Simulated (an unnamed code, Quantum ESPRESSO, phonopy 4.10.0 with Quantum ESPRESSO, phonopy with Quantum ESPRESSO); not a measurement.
# SrW (Pm-3m): what a setting does to phonons from forces

Aim: how the phonons of SrW (Pm-3m) from displaced cells move with one setting.

Main program and level: Quantum ESPRESSO 7.5; DFT LDA, scalar-relativistic, plane waves, PseudoDojo norm-conserving pseudopotentials (first level).

The structure was built from a prototype and need not be the compound's stable phase.

**1. Set-up**

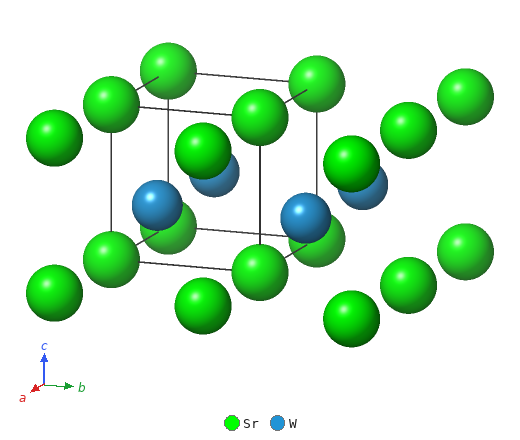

The starting structure, seen slightly off an axis (strontium green, tungsten blue). 2×2×1 cells are drawn. Some periodic images of atoms are drawn too.

**2. A probe with smearing**

A cheap run with smearing and empty bands tells whether the crystal has a gap, which sets the smearing width and the k meshes later on.

This step: DFT LDA, scalar-relativistic, plane waves, PAW; PAW set soft_1 (unnamed code).

File input.yaml:

```yaml
crystal:
  lattice:
    - [4.06679506, 0.0, 0.0]
    - [0.0, 4.06679506, 0.0]
    - [0.0, 0.0, 4.06679506]
  atoms:
    - { symbol: Sr, position: [0.0, 0.0, 0.0] }
    - { symbol: W, position: [0.5, 0.5, 0.5] }
kpoints:
  mp_grid: { grid: [4, 4, 4] }
hamiltonian:
  xc: lda
  pseudopotentials: { kind: paw, paw: { folder: soft_1 }, xc_functional: pbe }
scf:
  occupations: { method: gaussian, width: 0.1 }
output:
  forces: true
  stress: true
  eigenvalues: true
```

Run with:

```bash
> dft run input.yaml --threads 2 --pin off --max-ram 5120MiB --backend cpu --events-out ev --progress --plain --runs-dir out
```

Numbers of over 12 decimals in the logs are rounded to 6 here.

Log:

```text
Engine: dft, aarch64-unknown-linux-gnu
Pseudopotentials: kind: paw
Pseudopotential: Sr, paw, valence charge 10, recommended cutoff 420 eV (normal), soft_1/Sr.paw
Pseudopotential: W, paw, valence charge 14, recommended cutoff 420 eV (normal), soft_1/W.paw
Functional definition: SPW92
  exchange = slater_x
  correlation = pw_c
Crystal: 2 atoms, lattice volume = 67.260 Å³
Basis set: ecut = 420 eV, 1357 PW (Γ)
Bands: 16, of which v1, the nominal top of the filled ones, is band 12 counted from 1 (11 counted from 0)
Symmetry: 48 space group operations
Space group: Pm-3m (ITA 221), of the structure as read, at distance tolerance 4.1e-5 Å
k-points: 10 of 64
Non-local potential: Sr, projectors of the file, l = 0: 3, l = 1: 2, l = 2: 2
Non-local potential: W, projectors of the file, l = 0: 3, l = 1: 2, l = 2: 2, l = 3: 1
PAW form: soft (Blöchl's): semilocal exchange-correlation on the pseudo side does not see the compensation charge
[...]
E_ewald      = -1884.373940
  E_core_change = 0.577384  (= ΣΔE_core)
  E_smearing   = -0.035367  (= −TS)
  E_closure    = -0.000000  (closes the sum)
  Σ components = -13569.831762   (vs F -13569.831762, Δ=0.00e0)
--- Forces (eV/Å), atoms counted from 1 ---
  atom   1  Sr    -0.00000000    -0.00000000    -0.00000000
  atom   2  W      0.00000000    -0.00000000     0.00000000
  max |Σ_I F_I| component: 8.49e-29 eV/Å
--- Stress (GPa, compression-positive) ---
      -12.345674       0.000000       0.000000
        0.000000     -12.345674       0.000000
        0.000000       0.000000     -12.345674
  P = ⅓ Tr σ = -12.3457 GPa (-123.457 kbar)
--- Band table (eV; the first three rows and the last of 10) ---
  k-point 0: bands = [... 8 lower, 3.4414, 6.8781, 6.8781, 8.6135, 8.6135, 8.6135, 12.1374, 12.1374]
  k-point 1: bands = [... 8 lower, 4.1886, 7.1487, 7.1753, 8.4634, 8.4634, 8.7272, 10.8200, 11.4314]
  k-point 2: bands = [... 8 lower, 5.5155, 6.9070, 7.5011, 8.3295, 8.3295, 8.8509, 9.3940, 10.6980]
  k-point 9: bands = [... 8 lower, 7.6132, 7.6132, 7.6132, 8.7290, 8.7290, 8.7290, 9.4489, 9.4910]
[key lines of the parts left out:]
SCF converged after 8 iterations
Free energy (F): -13569.831762 eV
Fermi energy:    8.090441 eV
```

Run time: 1 s. Hardware: 2 threads of Arm Neoverse V2, shared host; peak memory 0.28 GiB; 1.4 s of CPU time.

Worked out from the results:

```yaml
pressure: -12.35 GPa
volume_per_atom: 33.63 Å³
gap_on_the_k_mesh: 0 eV
```

No gap opens on this mesh, so smearing is kept; the start stands at -12 GPa.

**3. The level's own cell, Quantum ESPRESSO LDA**

A level has its own equilibrium cell, which is sought here. Plane waves with PseudoDojo NC potentials: the basis doesn't move with the atoms and converges with the cutoff.

This step: DFT LDA, scalar-relativistic, plane waves, PseudoDojo norm-conserving pseudopotentials (Quantum ESPRESSO 7.5).

File relax.py:

```python
import os
import numpy as np
from ase.io import read, write
from ase.calculators.espresso import Espresso, EspressoProfile
from ase.constraints import FixSymmetry
from ase.optimize import BFGS
from ase.filters import FrechetCellFilter

def calculator(label):
    return Espresso(profile=EspressoProfile(command='mpirun -n 2 pw.x -nk 2', pseudo_dir=os.path.abspath('pseudo')), directory=label,
                    pseudopotentials={'Sr': 'Sr.upf', 'W': 'W.upf'}, kpts=(10, 10, 10),
                    input_data=dict(ecutwfc=73.0, ecutrho=292.0, occupations='smearing', smearing='fd', degauss=0.00735, conv_thr=1e-10,
                                    mixing_beta=0.7, electron_maxstep=200, tprnfor=True, tstress=True))

atoms = read('POSCAR')
atoms.set_constraint(FixSymmetry(atoms, symprec=1e-3))
atoms.calc = calculator('relax')
opt = BFGS(FrechetCellFilter(atoms), trajectory='relax.traj')
if not opt.run(fmax=0.002, steps=80):
    raise RuntimeError('relaxation not converged')
print('cell', atoms.cell.cellpar().round(4), 'volume per atom', round(atoms.get_volume() / len(atoms), 4))
```

File POSCAR:

```
Sr W 
 1.0000000000000000
     4.0667950599999996    0.0000000000000000    0.0000000000000000
     0.0000000000000000    4.0667950599999996    0.0000000000000000
     0.0000000000000000    0.0000000000000000    4.0667950599999996
 Sr  W  
   1   1
Direct
  0.0000000000000000  0.0000000000000000  0.0000000000000000
  0.5000000000000000  0.5000000000000000  0.5000000000000000
```

Run with:

```bash
> python relax.py
```

Log:

```text
[clock times left out]
Step          Energy          fmax
BFGS:    0    -2993.335898        2.459528
BFGS:    1    -2993.583798        2.241337
BFGS:    2    -2994.408974        0.306170
BFGS:    3    -2994.418150        0.114212
BFGS:    4    -2994.419629        0.002935
BFGS:    5    -2994.419629        0.000042
cell [ 3.5739  3.5739  3.5739 90.     90.     90.    ] volume per atom 22.8242
```

The steps of the relaxation:

```csv
step,energy less that of the first step (eV),volume (Å³)
1,0.0000,67.26
2,-0.2479,63.81
3,-1.0731,47.27
4,-1.0823,45.08
5,-1.0837,45.66
6,-1.0837,45.65
```

```csv
cell as run,before,after,change
a (Å),4.067,3.574,-12.1 %
b (Å),4.067,3.574,-12.1 %
c (Å),4.067,3.574,-12.1 %
volume (Å³/atom),33.63,22.82,-32.1 %
```

The relaxed structure:

```
Sr W
1.0
     3.57390    0.00000    0.00000
     0.00000    3.57390    0.00000
     0.00000    0.00000    3.57390
Sr W
1 1
Direct
  0.00000 0.00000 0.00000
  0.50000 0.50000 0.50000
```

Numbers from this step:

* volume per atom: 22.82 Å³

The cutoff is raised for this step, since the stress converges more slowly than the forces and a low one would shrink the cell.

**4. Displaced cells, k mesh 13×13×13**

At the zone centre all cells move alike, so single atoms of the unit cell are moved, by 0.02 Å along the few directions that symmetry leaves unlike.

File forces.py:

```python
import os
import numpy as np
from ase.io import read, write
from ase.calculators.espresso import Espresso, EspressoProfile
from glob import glob

def calculator(label):
    return Espresso(profile=EspressoProfile(command='mpirun -n 2 pw.x -nk 2', pseudo_dir=os.path.abspath('pseudo')), directory=label,
                    pseudopotentials={'Sr': 'Sr.upf', 'W': 'W.upf'}, kpts=(13, 13, 13),
                    input_data=dict(ecutwfc=58.0, ecutrho=232.0, occupations='smearing', smearing='fd', degauss=0.00735, conv_thr=1e-10,
                                    mixing_beta=0.7, electron_maxstep=200, tprnfor=True, tstress=False))

forces = []
for name in sorted(glob('POSCAR-*')):
    atoms = read(name, format='vasp')
    atoms.calc = calculator(name.replace('POSCAR', 'disp'))
    forces.append(atoms.get_forces())
    print(name, 'energy', round(atoms.get_potential_energy(), 6), 'eV  largest force', round(float(abs(forces[-1]).max()), 5), 'eV/A', flush=True)
np.save('forces.npy', np.array(forces))
```

File POSCAR:

```
Sr W 
 1.0000000000000000
     3.5738968999999989    0.0000000000000000    0.0000000000000000
     0.0000000000000000    3.5738968999999989    0.0000000000000000
     0.0000000000000000    0.0000000000000000    3.5738968999999989
 Sr  W  
   1   1
Direct
  0.0000000000000000  0.0000000000000000  0.0000000000000000
  0.4999999999999999  0.4999999999999999  0.4999999999999999
```

File displace.py:

```python
import phonopy
from phonopy.interface.calculator import read_crystal_structure, write_supercells_with_displacements

cell, info = read_crystal_structure('POSCAR', interface_mode='vasp')
ph = phonopy.Phonopy(cell, supercell_matrix=[1, 1, 1], primitive_matrix='P')
ph.generate_displacements(distance=0.02)
write_supercells_with_displacements('vasp', ph.supercell, ph.supercells_with_displacements)
ph.save('phonopy_disp.yaml')
print(len(ph.supercells_with_displacements), 'displaced supercells of', len(ph.supercell), 'atoms')
```

Run with:

```bash
> python displace.py
> python forces.py
```

Log:

```text
POSCAR-001 energy -2994.405786 eV  largest force 0.12079 eV/A
POSCAR-002 energy -2994.405786 eV  largest force 0.12079 eV/A
```

The largest force component is 0.12 eV/Å.

**5. Force constants by phonopy, k mesh 13×13×13**

Forces over shifts give the constants, symmetry fills in the rest, and the drift of the forces is removed so that the acoustic modes vanish at Γ.

File phonons.py:

```python
import numpy as np
import phonopy

ph = phonopy.load('phonopy_disp.yaml', produce_fc=False, is_nac=False)
f = np.load('forces.npy')
ph.forces = f - f.mean(axis=1, keepdims=True)
ph.produce_force_constants()
ph.symmetrize_force_constants()
ph.run_qpoints([[0, 0, 0]])
print('THz', np.round(ph.qpoints.frequencies[0], 3))
ph.set_irreps([0, 0, 0], degeneracy_tolerance=0.05)
ph.show_irreps()
```

Run with:

```bash
> python phonons.py
```

Log:

```text
THz [-0.     0.     0.     4.987  4.987  4.987]

-------------------------------
  Irreducible representations
-------------------------------
q-point: [0. 0. 0.]
Point group: m-3m
Point group at q-point: m-3m

Original rotation matrices:

     1         2         3         4         5         6
 --------  --------  --------  --------  --------  --------
  1  0  0  -1  0  0   0 -1  0   0  1  0  -1  0  0   1  0  0
  0  1  0   0 -1  0   1  0  0  -1  0  0   0 -1  0   0  1  0
  0  0  1   0  0 -1   0  0  1   0  0 -1   0  0  1   0  0 -1

     7         8         9        10        11        12
 --------  --------  --------  --------  --------  --------
  0  1  0   0 -1  0   1  0  0  -1  0  0   0 -1  0   0  1  0
 -1  0  0   1  0  0   0 -1  0   0  1  0  -1  0  0   1  0  0
  0  0  1   0  0 -1   0  0 -1   0  0  1   0  0 -1   0  0  1

    13        14        15        16        17        18
 --------  --------  --------  --------  --------  --------
 -1  0  0   1  0  0   0  1  0   0 -1  0   0  0  1   0  0 -1
  0  1  0   0 -1  0   1  0  0  -1  0  0   1  0  0  -1  0  0
  0  0 -1   0  0  1   0  0 -1   0  0  1   0  1  0   0 -1  0

    19        20        21        22        23        24
 --------  --------  --------  --------  --------  --------
  0  0  1   0  0 -1   0  0  1   0  0 -1   0  0  1   0  0 -1
  0 -1  0   0  1  0  -1  0  0   1  0  0   0  1  0   0 -1  0
  1  0  0  -1  0  0   0 -1  0   0  1  0  -1  0  0   1  0  0

    25        26        27        28        29        30
 --------  --------  --------  --------  --------  --------
  0  0 -1   0  0  1   0  0 -1   0  0  1   0  0 -1   0  0  1
  1  0  0  -1  0  0   0 -1  0   0  1  0  -1  0  0   1  0  0
  0 -1  0   0  1  0  -1  0  0   1  0  0   0  1  0   0 -1  0

    31        32        33        34        35        36
 --------  --------  --------  --------  --------  --------
  0  0 -1   0  0  1   0  1  0   0 -1  0   1  0  0  -1  0  0
[...]
37        38        39        40        41        42
 --------  --------  --------  --------  --------  --------
[...]
43        44        45        46        47        48
 --------  --------  --------  --------  --------  --------
[...]
Transformation matrix:

 1.000  0.000  0.000
 0.000  1.000  0.000
 0.000  0.000  1.000

Rotation matrices after transformation matrix:

     E         i        C4        S4       C4^2       sgh
 --------  --------  --------  --------  --------  --------
[...]
C4        S4       C4^2       sgh       C2        sgd
 --------  --------  --------  --------  --------  --------
[...]
C4^2       sgh       C2        sgd       C3        S6
 --------  --------  --------  --------  --------  --------
[...]
C2        sgd       C3        S6        C4        S4
 --------  --------  --------  --------  --------  --------
[...]
C3        S6        C2        sgd       C3        S6
 --------  --------  --------  --------  --------  --------
[...]
C4        S4        C3        S6        C4        S4
 --------  --------  --------  --------  --------  --------
[...]
0  1  0   0 -1  0   0  0  1   0  0 -1   0  0  1   0  0 -1
  1  0  0  -1  0  0   1  0  0  -1  0  0   0 -1  0   0  1  0

    C3        S6        C2        sgd       C3        S6
 --------  --------  --------  --------  --------  --------
  0 -1  0   0  1  0  -1  0  0   1  0  0   0 -1  0   0  1  0
  0  0  1   0  0 -1   0  0  1   0  0 -1   0  0 -1   0  0  1
 -1  0  0   1  0  0   0  1  0   0 -1  0   1  0  0  -1  0  0

    C2        sgd       C3        S6        C4        S4
 --------  --------  --------  --------  --------  --------
 -1  0  0   1  0  0   0  1  0   0 -1  0   1  0  0  -1  0  0
  0  0 -1   0  0  1   0  0 -1   0  0  1   0  0 -1   0  0  1
  0 -1  0   0  1  0  -1  0  0   1  0  0   0  1  0   0 -1  0

Character table:

  1 (  -0.000): T1u
    ( 3,   0.0) ( 3, 180.0) ( 1,   0.0) ( 1, 180.0) ( 1, 180.0) ( 1,   0.0)
    ( 1,   0.0) ( 1, 180.0) ( 1, 180.0) ( 1,   0.0) ( 1, 180.0) ( 1,   0.0)
    ( 1, 180.0) ( 1,   0.0) ( 1, 180.0) ( 1,   0.0) ( 0,   0.0) ( 0,   0.0)
    ( 1, 180.0) ( 1,   0.0) ( 0,   0.0) ( 0,   0.0) ( 1,   0.0) ( 1, 180.0)
    ( 0,   0.0) ( 0,   0.0) ( 1, 180.0) ( 1,   0.0) ( 0,   0.0) ( 0,   0.0)
    ( 1,   0.0) ( 1, 180.0) ( 0,   0.0) ( 0,   0.0) ( 1,   0.0) ( 1, 180.0)
    ( 0,   0.0) ( 0,   0.0) ( 1, 180.0) ( 1,   0.0) ( 0,   0.0) ( 0,   0.0)
    ( 1, 180.0) ( 1,   0.0) ( 0,   0.0) ( 0,   0.0) ( 1,   0.0) ( 1, 180.0)

  4 (   4.987): T1u
    ( 3,   0.0) ( 3, 180.0) ( 1,   0.0) ( 1, 180.0) ( 1, 180.0) ( 1,   0.0)
    ( 1,   0.0) ( 1, 180.0) ( 1, 180.0) ( 1,   0.0) ( 1, 180.0) ( 1,   0.0)
    ( 1, 180.0) ( 1,   0.0) ( 1, 180.0) ( 1,   0.0) ( 0,   0.0) ( 0,   0.0)
    ( 1, 180.0) ( 1,   0.0) ( 0,   0.0) ( 0,   0.0) ( 1,   0.0) ( 1, 180.0)
    ( 0,   0.0) ( 0,   0.0) ( 1, 180.0) ( 1,   0.0) ( 0,   0.0) ( 0,   0.0)
    ( 1,   0.0) ( 1, 180.0) ( 0,   0.0) ( 0,   0.0) ( 1,   0.0) ( 1, 180.0)
    ( 0,   0.0) ( 0,   0.0) ( 1, 180.0) ( 1,   0.0) ( 0,   0.0) ( 0,   0.0)
    ( 1, 180.0) ( 1,   0.0) ( 0,   0.0) ( 0,   0.0) ( 1,   0.0) ( 1, 180.0)
```

Numbers from this step:

* highest optical zone-centre mode (no LO-TO term): 166.4 cm⁻¹
* lowest optical zone-centre mode: 166.4 cm⁻¹

No LO-TO term; unit eigenvectors of the mass-weighted matrix. The modes at Γ (shares of kinetic energy by element, %):

```csv
mode,frequency (cm⁻¹),symmetry,Sr %,W %
1,0.0,T1u,32,68
2,0.0,T1u,32,68
3,0.0,T1u,32,68
4,166.4,T1u,68,32
5,166.4,T1u,68,32
6,166.4,T1u,68,32
```

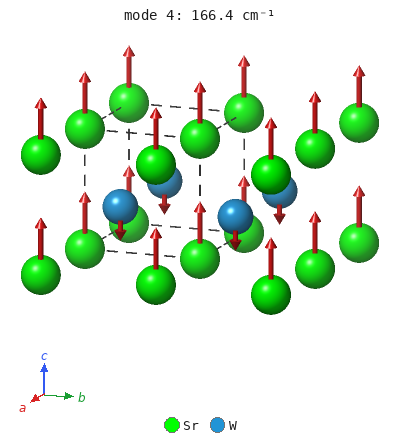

Displacement patterns of mode 4 at Γ; arrows are exaggerated. 2×2×1 cells are drawn. Some periodic images of atoms are drawn too.

The lowest optical mode at Γ lies at 166 cm⁻¹.

**6. Forces on displaced atoms, k mesh 4×4×4**

Forces are sums over the zone, so the k mesh is scanned at a fixed cell.

Edit forces.py of step 4 so:

```diff
@@ -8,3 +8,3 @@
     return Espresso(profile=EspressoProfile(command='mpirun -n 2 pw.x -nk 2', pseudo_dir=os.path.abspath('pseudo')), directory=label,
-                    pseudopotentials={'Sr': 'Sr.upf', 'W': 'W.upf'}, kpts=(13, 13, 13),
+                    pseudopotentials={'Sr': 'Sr.upf', 'W': 'W.upf'}, kpts=(4, 4, 4),
                     input_data=dict(ecutwfc=58.0, ecutrho=232.0, occupations='smearing', smearing='fd', degauss=0.00735, conv_thr=1e-10,
```

POSCAR is that of step 4.

displace.py is that of step 4.

Run with:

```bash
> python displace.py
> python forces.py
```

Log:

```text
POSCAR-001 energy -2994.53279 eV  largest force 0.11745 eV/A
POSCAR-002 energy -2994.53279 eV  largest force 0.11745 eV/A
```

The largest force component is 0.12 eV/Å.

**7. Force constants by phonopy, k mesh 4×4×4**

phonons.py is that of step 5.

Run with:

```bash
> python phonons.py
```

Log:

```text
THz [0.    0.    0.    4.918 4.918 4.918]

-------------------------------
  Irreducible representations
-------------------------------
q-point: [0. 0. 0.]
Point group: m-3m
Point group at q-point: m-3m

Original rotation matrices:

     1         2         3         4         5         6
 --------  --------  --------  --------  --------  --------
  1  0  0  -1  0  0   0 -1  0   0  1  0  -1  0  0   1  0  0
  0  1  0   0 -1  0   1  0  0  -1  0  0   0 -1  0   0  1  0
  0  0  1   0  0 -1   0  0  1   0  0 -1   0  0  1   0  0 -1

     7         8         9        10        11        12
 --------  --------  --------  --------  --------  --------
[...]
13        14        15        16        17        18
 --------  --------  --------  --------  --------  --------
[...]
37        38        39        40        41        42
[...]
43        44        45        46        47        48
[...]
Transformation matrix:

 1.000  0.000  0.000
 0.000  1.000  0.000
 0.000  0.000  1.000

Rotation matrices after transformation matrix:

[...]
C4        S4       C4^2       sgh       C2        sgd
[...]
C4^2       sgh       C2        sgd       C3        S6
[...]
C2        sgd       C3        S6        C4        S4
[...]
C3        S6        C2        sgd       C3        S6
[...]
C4        S4        C3        S6        C4        S4
[...]
C3        S6        C2        sgd       C3        S6
 --------  --------  --------  --------  --------  --------
[...]
C2        sgd       C3        S6        C4        S4
 --------  --------  --------  --------  --------  --------
[...]
0  0 -1   0  0  1   0  0 -1   0  0  1   0  0 -1   0  0  1
  0 -1  0   0  1  0  -1  0  0   1  0  0   0  1  0   0 -1  0

Character table:

  1 (  -0.000): T1u
    ( 3,   0.0) ( 3, 180.0) ( 1,   0.0) ( 1, 180.0) ( 1, 180.0) ( 1,   0.0)
    ( 1,   0.0) ( 1, 180.0) ( 1, 180.0) ( 1,   0.0) ( 1, 180.0) ( 1,   0.0)
    ( 1, 180.0) ( 1,   0.0) ( 1, 180.0) ( 1,   0.0) ( 0,   0.0) ( 0,   0.0)
[...]
4 (   4.918): T1u
[...]
( 0,   0.0) ( 0,   0.0) ( 1, 180.0) ( 1,   0.0) ( 0,   0.0) ( 0,   0.0)
    ( 1, 180.0) ( 1,   0.0) ( 0,   0.0) ( 0,   0.0) ( 1,   0.0) ( 1, 180.0)
```

The highest optical mode goes from 166.4 cm⁻¹ in the first run to 164.1 cm⁻¹ in the same cell.

**8. Side by side: Quantum ESPRESSO LDA PseudoDojo 58 (own cell), k 13x13x13 and Quantum ESPRESSO LDA PseudoDojo 58, k 4x4x4**

Modes are matched by rank at each shared wavevector, so modes of unlike symmetry can be paired where their order differs.

Numbers from this step:

```
root-mean-square difference : 2.31 cm⁻¹
largest difference          : 2.31 cm⁻¹
```

Mode numbers are those of the first run; the acoustic modes at Γ are left out. Frequencies side by side, by row:

```csv
q (reciprocal lattice),mode,"Quantum ESPRESSO LDA PseudoDojo 58 (own cell), k 13x13x13 (cm⁻¹)","Quantum ESPRESSO LDA PseudoDojo 58, k 4x4x4 (cm⁻¹)"
0 0 0,4,166.4,164.1
0 0 0,5,166.4,164.1
0 0 0,6,166.4,164.1
```

The largest difference on the solved modes is 2.3 cm⁻¹, 1.4 % of the first level's highest frequency.

**9. Forces on displaced atoms, k mesh 6×6×6**

Edit forces.py of step 6 so:

```diff
@@ -8,3 +8,3 @@
     return Espresso(profile=EspressoProfile(command='mpirun -n 2 pw.x -nk 2', pseudo_dir=os.path.abspath('pseudo')), directory=label,
-                    pseudopotentials={'Sr': 'Sr.upf', 'W': 'W.upf'}, kpts=(4, 4, 4),
+                    pseudopotentials={'Sr': 'Sr.upf', 'W': 'W.upf'}, kpts=(6, 6, 6),
                     input_data=dict(ecutwfc=58.0, ecutrho=232.0, occupations='smearing', smearing='fd', degauss=0.00735, conv_thr=1e-10,
```

POSCAR is that of step 6.

displace.py is that of step 6.

Run with:

```bash
> python displace.py
> python forces.py
```

Log:

```text
POSCAR-001 energy -2994.364835 eV  largest force 0.12142 eV/A
POSCAR-002 energy -2994.364835 eV  largest force 0.12142 eV/A
```

The largest force component is 0.12 eV/Å.

[end of part 1 of 2]

[Host names and launcher messages were left out of these logs when they were recorded.]

[Logs are printed without paths, hosts, clocks, repeated set-up lines and the standing remarks that a program may print on its own settings, such as how far it seeks lower states.]

[Hosts, paths, dates, database ids (printed as entryN), source tags and the programs' standing remarks are cut or masked in the printed files.]
